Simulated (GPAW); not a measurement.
# What passes: In chain with an Ag atom on top of one atom

The transmission of an In chain with an Ag atom on top of one atom, at zero bias (PBE in GPAW, DZP basis). The grey steps count the channels that the perfect lead has open at each energy, the most that could pass. The atoms stand where they were built, without relaxation. Spin–orbit coupling is left out. Both spins are treated alike.

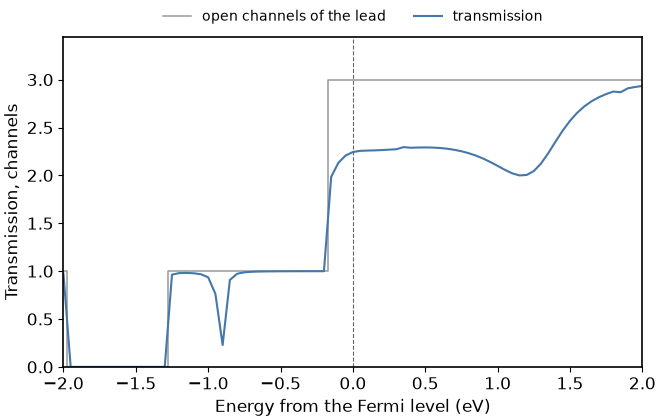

At the Fermi level the lead offers three channels for each spin, of which 2.24 get through. That makes a conductance of 2.24 G₀ (G₀ = 2e²/h) at low temperature; averaged over the energies that count at 500 K it is 2.20 G₀. From −0.8 to −0.2 eV over 95 % of what the lead offers passes. The leads are straight, evenly spaced chains, which a free chain of such atoms needn't be.

Unless a measurement is named, the values are calculated.

Run time: 62 s on 1 thread of Arm Neoverse V1, shared host (GPAW, transmission, PBE, LCAO, In11Ag, 12 atoms, k-mesh 1×1×3, basis dzp, transverse mesh 1×1).
